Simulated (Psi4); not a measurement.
## Single-point calculation, with input and output: CH₃Cl₂Si

CH₃Cl₂Si, multiplicity 2, computed with PBE0/6-311+G**, UKS (Psi4 1.11).

The geometry comes from this level: PBE0-D4/def2-TZVP.

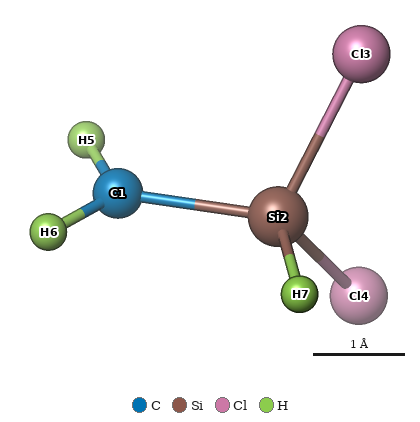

Fig. 1: The structure (ball-and-stick view, seen at a tilt; atoms are numbered from 1 in the order of the input). Bond lengths as drawn: Cl–Si 2.05 Å, C–H 1.08 to 1.09 Å, C–Si 1.82 Å and H–Si 1.48 Å.

## Results in brief

| quantity | value |
| --- | --- |
| outcome | converged |
| total energy | −1249.411913 hartree |
| basis functions | 130 |
| ⟨S²⟩ | 0.754 |
| dipole moment | 2.28 D |
| hardware | 1 thread of Intel Xeon @ 2.50GHz (Skylake/Cascade Lake), 64 GiB of memory available, shared host |
| wall time | 14 s |
| peak memory | 0.7 GiB |

## Input file (calc.inp)
```
memory 1.6 GB

molecule mol {
  0 2
  C     -0.692700     0.892600     0.197500
  Si     0.466300    -0.499500    -0.003900
  Cl     1.593800    -0.235400    -1.694300
  Cl    -0.574000    -2.252500    -0.209200
  H     -1.447700     1.127200    -0.545500
  H     -0.668800     1.540600     1.067500
  H      1.384500    -0.641000     1.142000
  symmetry c1
}

set {
  basis     6-311+G**
  reference uks
  scf_type  df
  guess     huckel
}

E, wfn = energy("pbe0", return_wfn=True)
print_variables()
```

Launch command:
```bash
psi4 -i calc.inp -o calc.out -n 1
```

## Output
```
Psi4 1.11 release

   => Loading Basis Set <=

    Name: 6-311+G**
    Role: ORBITAL
    Keyword: BASIS

         ---------------------------------------------------------
                                   SCF
                              UKS Reference
                        1 Threads,   1525 MiB Core
         ---------------------------------------------------------

  ==> Geometry <==

    Molecular point group: c1
    Full point group: C1

    Geometry (in Angstrom), charge = 0, multiplicity = 2:

       Center              X                  Y                   Z               Mass
    ------------   -----------------  -----------------  -----------------  -----------------
         C           -1.043837007160     1.673732480111     0.752009916149    12.000000000000
         SI           0.115162992840     0.281632480111     0.550609916149    27.976926534650
         CL           1.242662992840     0.545732480111    -1.139790083851    34.968852682000
         CL          -0.925137007160    -1.471367519889     0.345309916149    34.968852682000
         H           -1.798837007160     1.908332480111     0.009009916149     1.007825032230
         H           -1.019937007160     2.321732480111     1.622009916149     1.007825032230
         H            1.033362992840     0.140132480111     1.696509916149     1.007825032230

  Running in c1 symmetry.

  Rotational constants: A =      0.14999  B =      0.08187  C =      0.05809 [cm^-1]
  Rotational constants: A =   4496.68130  B =   2454.46534  C =   1741.35205 [MHz]
  Nuclear repulsion =  261.789143782980091

  Charge       = 0
  Multiplicity = 2
  Electrons    = 57
  Nalpha       = 29
  Nbeta        = 28

  ==> Algorithm <==

  SCF Algorithm Type is DF.
  DIIS enabled.
  MOM disabled.
  Fractional occupation disabled.
  Guess Type is HUCKEL.
  Energy threshold   = 1.00e-06
  Density threshold  = 1.00e-06
  Integral threshold = 1.00e-12

  ==> Primary Basis <==

  Basis Set: 6-311+G**
    Blend: 6-311+G**
    Number of shells: 64
    Number of basis functions: 130
    Number of Cartesian functions: 134
    Spherical Harmonics?: true
    Max angular momentum: 2

  ==> DFT Potential <==

   => LibXC <=

    Version 7.1.2

   => Composite Functional: PBE0 <=

    PBE0 Hyb-GGA Exchange-Correlation Functional

    Deriv               =              1
    GGA                 =           TRUE
    Meta                =          FALSE

    Exchange Hybrid     =           TRUE
    MP2 Hybrid          =          FALSE

   => Exchange Functionals <=

    0.7500   Perdew, Burke & Ernzerhof

   => Exact (HF) Exchange <=

    0.2500               HF

   => Correlation Functionals <=

    1.0000   Perdew, Burke & Ernzerhof

   => LibXC Density Thresholds  <==

    XC_HYB_GGA_XC_PBEH:  1.00E-15

   => Molecular Quadrature <=

    Radial Scheme          =       TREUTLER
    Pruning Scheme         =           NONE
    Nuclear Scheme         =       TREUTLER

    Blocking Scheme        =         OCTREE
    BS radius alpha        =              1
    Pruning alpha          =              1
    Radial Points          =             75
    Spherical Points       =            302
    Total Points           =         152374
    Total Blocks           =           1239
    Max Points             =            256
    Max Functions          =            120
    Weights Tolerance      =       1.00E-15

   => Loading Basis Set <=

    Name: (6-311+G** AUX)
    Role: JKFIT
    Keyword: DF_BASIS_SCF

  ==> Integral Setup <==

  DFHelper Memory: AOs need 0.082 GiB; user supplied 0.722 GiB.
  SCF_SUBTYPE=INCORE selected. In-core MEM_DF algorithm will be used.
  Using in-core AOs.

  ==> MemDFJK: Density-Fitted J/K Matrices <==

    J tasked:                   Yes
    K tasked:                   Yes
    wK tasked:                   No
    Memory [MiB]:               739
    Algorithm:                 Core
    Schwarz Cutoff:           1E-12
    Mask sparsity (%):       5.6213
    Fitting Condition:        1E-10

   => Auxiliary Basis Set <=

  Basis Set: (6-311+G** AUX)
    Blend: HEAVY-AUG-CC-PVTZ-JKFIT
    Number of shells: 186
    Number of basis functions: 632
    Number of Cartesian functions: 776
    Spherical Harmonics?: true
    Max angular momentum: 4

  Cached 100.0% of DFT collocation blocks in 0.395 [GiB].

  Minimum eigenvalue in the overlap matrix is 8.3332546181E-04.
  Reciprocal condition number of the overlap matrix is 1.0427016384E-04.
    Using symmetric orthogonalization.

  ==> Pre-Iterations <==

   -------------------------------------------------------
    Irrep   Nso     Nmo     Nalpha   Nbeta   Ndocc  Nsocc
   -------------------------------------------------------
     A        130     130      29      28      28       1
   -------------------------------------------------------
    Total     130     130      29      28      28       1
   -------------------------------------------------------

  ==> Iterations <==

                           Total Energy        Delta E     RMS |[F,P]|

   @DF-UKS iter   1: -1248.55860433151565   -1.24856e+03   1.23371e-02 ADIIS/DIIS
   @DF-UKS iter   2: -1248.76591506606519   -2.07311e-01   8.21349e-03 ADIIS/DIIS
   @DF-UKS iter   3: -1249.25689293829782   -4.90978e-01   4.03627e-03 ADIIS/DIIS
   @DF-UKS iter   4: -1249.40895655056238   -1.52064e-01   6.60722e-04 ADIIS/DIIS
   @DF-UKS iter   5: -1249.41160469071042   -2.64814e-03   1.75615e-04 ADIIS/DIIS
   @DF-UKS iter   6: -1249.41188007096912   -2.75380e-04   5.41944e-05 DIIS
   @DF-UKS iter   7: -1249.41190980937563   -2.97384e-05   1.38612e-05 DIIS
   @DF-UKS iter   8: -1249.41191240365129   -2.59428e-06   4.86576e-06 DIIS
   @DF-UKS iter   9: -1249.41191275755614   -3.53905e-07   1.20154e-06 DIIS
   @DF-UKS iter  10: -1249.41191278122619   -2.36701e-08   3.81618e-07 DIIS
  Energy and wave function converged.

  ==> Post-Iterations <==

   Electrons on quadrature grid:
      Nalpha   =   28.9999922574 ; deviation = -7.743e-06
      Nbeta    =   27.9999948775 ; deviation = -5.122e-06
      Ntotal   =   56.9999871349 ; deviation = -1.287e-05

   @Spin Contamination Metric:   4.041163558E-03
   @S^2 Expected:                7.500000000E-01
   @S^2 Observed:                7.540411636E-01
   @S   Expected:                5.000000000E-01
   @S   Observed:                5.000000000E-01

    Orbital Energies [Eh]
    ---------------------

    Alpha Occupied:

       1A   -101.732639     2A   -101.732591     3A    -66.318101
       4A    -10.264911     5A     -9.543527     6A     -9.543475
       7A     -7.278093     8A     -7.278050     9A     -7.271969
      10A     -7.271919    11A     -7.271677    12A     -7.271624
      13A     -5.400384    14A     -3.736723    15A     -3.734848
      16A     -3.732090    17A     -0.879559    18A     -0.851755
      19A     -0.741940    20A     -0.556534    21A     -0.476264
      22A     -0.436490    23A     -0.428351    24A     -0.416941
      25A     -0.361198    26A     -0.356696    27A     -0.343160
      28A     -0.338417    29A     -0.286343

    Alpha Virtual:

      30A      0.000526    31A      0.001478    32A      0.016943
      33A      0.019279    34A      0.038556    35A      0.055474
      36A      0.064447    37A      0.071763    38A      0.078127
      39A      0.082509    40A      0.086500    41A      0.099277
      42A      0.105462    43A      0.119846    44A      0.126813
      45A      0.142954    46A      0.143623    47A      0.144910
      48A      0.159388    49A      0.166464    50A      0.188420
      51A      0.218812    52A      0.254932    53A      0.260182
      54A      0.308518    55A      0.372845    56A      0.399878
      57A      0.402931    58A      0.423859    59A      0.431600
      60A      0.442448    61A      0.495065    62A      0.520007
      63A      0.524890    64A      0.526621    65A      0.538922
      66A      0.580072    67A      0.607352    68A      0.637070
      69A      0.676661    70A      0.712025    71A      0.739796
      72A      0.775420    73A      0.818449    74A      0.857965
      75A      0.869176    76A      0.875381    77A      0.879178
      78A      0.886969    79A      0.922339    80A      0.937216
      81A      0.948313    82A      0.973368    83A      1.030270
      84A      1.033583    85A      1.213390    86A      1.217789
      87A      1.299310    88A      1.338402    89A      1.356668
      90A      1.407510    91A      1.447743    92A      1.466346
      93A      1.507752    94A      1.556487    95A      1.722698
      96A      1.760966    97A      1.795185    98A      1.901748
      99A      2.030397   100A      2.149713   101A      2.288089
     102A      2.297941   103A      2.300385   104A      2.316185
     105A      2.429748   106A      2.430076   107A      2.506133
     108A      2.515699   109A      2.539449   110A      2.673409
     111A      2.692727   112A      2.750364   113A      3.241282
     114A      3.727638   115A      5.593357   116A      9.713087
     117A      9.774624   118A     11.390572   119A     11.418363
     120A     11.509381   121A     23.866370   122A     25.909813
     123A     25.929877   124A     25.947323   125A     26.011380
     126A     26.253623   127A     26.348186   128A    141.203605
     129A    215.901949   130A    215.977527

    Beta Occupied:

       1A   -101.732385     2A   -101.732324     3A    -66.318260
       4A    -10.250792     5A     -9.543272     6A     -9.543207
       7A     -7.277647     8A     -7.277571     9A     -7.271577
      10A     -7.271517    11A     -7.271395    12A     -7.271330
      13A     -5.400577    14A     -3.736654    15A     -3.735042
      16A     -3.732523    17A     -0.877585    18A     -0.850071
      19A     -0.700000    20A     -0.552211    21A     -0.467433
      22A     -0.431288    23A     -0.421196    24A     -0.414125
      25A     -0.357377    26A     -0.353101    27A     -0.340941
      28A     -0.334873

    Beta Virtual:

      29A     -0.116620    30A      0.001349    31A      0.005555
      32A      0.021796    33A      0.028978    34A      0.040315
      35A      0.062178    36A      0.067010    37A      0.073009
      38A      0.081746    39A      0.084077    40A      0.089226
      41A      0.106725    42A      0.109623    43A      0.123168
      44A      0.133564    45A      0.146248    46A      0.147527
      47A      0.149119    48A      0.164229    49A      0.170291
      50A      0.197856    51A      0.223089    52A      0.255448
      53A      0.262259    54A      0.313756    55A      0.375772
      56A      0.401533    57A      0.408696    58A      0.426506
      59A      0.445234    60A      0.449824    61A      0.496360
      62A      0.521439    63A      0.525634    64A      0.531210
      65A      0.543186    66A      0.620036    67A      0.622010
      68A      0.642712    69A      0.690263    70A      0.719846
      71A      0.746170    72A      0.800457    73A      0.823808
      74A      0.860039    75A      0.870323    76A      0.877088
      77A      0.880551    78A      0.888609    79A      0.925686
      80A      0.939613    81A      0.952940    82A      0.976287
      83A      1.033094    84A      1.068520    85A      1.218494
      86A      1.219902    87A      1.301524    88A      1.358318
      89A      1.365805    90A      1.411049    91A      1.464860
      92A      1.483512    93A      1.508597    94A      1.559951
      95A      1.739472    96A      1.789644    97A      1.826585
      98A      1.938732    99A      2.030442   100A      2.154065
     101A      2.288948   102A      2.298839   103A      2.300982
     104A      2.317372   105A      2.431020   106A      2.432023
     107A      2.510140   108A      2.519844   109A      2.544221
     110A      2.677009   111A      2.696704   112A      2.827021
     113A      3.258711   114A      3.750415   115A      5.593919
     116A      9.713542   117A      9.775071   118A     11.390911
     119A     11.418305   120A     11.509377   121A     23.881082
     122A     25.910169   123A     25.930122   124A     25.947638
     125A     26.011837   126A     26.254277   127A     26.348629
     128A    141.203457   129A    215.902182   130A    215.977759

    Final Occupation by Irrep:
              A
    DOCC [    28 ]
    SOCC [     1 ]
    NA   [    29 ]
    NB   [    28 ]

  @DF-UKS Final Energy: -1249.41191278122619

   => Energetics <=

    Nuclear Repulsion Energy =            261.7891437829800907
    One-Electron Energy =               -2246.4275893973235725
    Two-Electron Energy =                 798.3241366040751927
    DFT Exchange-Correlation Energy =     -63.0976037709578819
    Empirical Dispersion Energy =           0.0000000000000000
    VV10 Nonlocal Energy =                  0.0000000000000000
    Total Energy =                      -1249.4119127812261922

  UHF NO Occupations:
  HONO-2 :   27  A 1.9997507
  HONO-1 :   28  A 1.9985903
  HONO-0 :   29  A 1.0000000
  LUNO+0 :   30  A 0.0014097
  LUNO+1 :   31  A 0.0002493
  LUNO+2 :   32  A 0.0002175
  LUNO+3 :   33  A 0.0001276

Computation Completed

Properties will be evaluated at   0.000000,   0.000000,   0.000000 [a0]

Properties computed using the SCF density matrix

 Multipole Moments:

 ------------------------------------------------------------------------------------
     Multipole            Electronic (a.u.)      Nuclear  (a.u.)        Total (a.u.)
 ------------------------------------------------------------------------------------

 L = 1.  Multiply by 2.5417464519 to convert [e a0] to [Debye]
 Dipole X            :          1.7184142           -1.9619314           -0.2435173
 Dipole Y            :         -4.2842119            4.9504236            0.6662117
 Dipole Z            :         -3.3106644            3.8587550            0.5480906
 Magnitude           :                                                    0.8964051

 ------------------------------------------------------------------------------------

	total time  =         12 seconds =       0.20 minutes

  Variable Map:
  ----------------------------------------------------------------------------
  "CURRENT ENERGY"              =>   -1249.411912781226
  "CURRENT REFERENCE ENERGY"    =>   -1249.411912781226
  "DD SOLVATION ENERGY"         =>       0.000000000000
  "DFT FUNCTIONAL TOTAL ENERGY" =>   -1249.411912781226
  "DFT TOTAL ENERGY"            =>   -1249.411912781226
  "DFT VV10 ENERGY"             =>       0.000000000000
  "DFT XC ENERGY"               =>     -63.097603770958
  "GRID ELECTRONS ALPHA"        =>      28.999992257364
  "GRID ELECTRONS BETA"         =>      27.999994877524
  "GRID ELECTRONS TOTAL"        =>      56.999987134888
  "NUCLEAR REPULSION ENERGY"    =>     261.789143782980
  "ONE-ELECTRON ENERGY"         =>   -2246.427589397324
  "PCM POLARIZATION ENERGY"     =>       0.000000000000
  "PE ENERGY"                   =>       0.000000000000
  "SCF ITERATION ENERGY"        =>   -1249.411912781226
  "SCF ITERATIONS"              =>      10.000000000000
  "SCF TOTAL ENERGY"            =>   -1249.411912781226
  "TWO-ELECTRON ENERGY"         =>     798.324136604075
  "XC GRID RADIAL POINTS"       =>      75.000000000000
  "XC GRID SPHERICAL POINTS"    =>     302.000000000000
  "XC GRID TOTAL POINTS"        =>  152374.000000000000

  Array Variable Map:
  ----------------------------------------------------------------------------
  "CURRENT DIPOLE"              =>      -0.243517267883 ... 0.548090640539 1 by 3
  "SCF DIPOLE"                  =>      -0.243517267883 ... 0.548090640539 1 by 3
  "SCF TOTAL ENERGIES"          =>   -1248.558604331516 ... -1249.411912781226 1 by 10

    Psi4 run time: 0:00:11.95
```
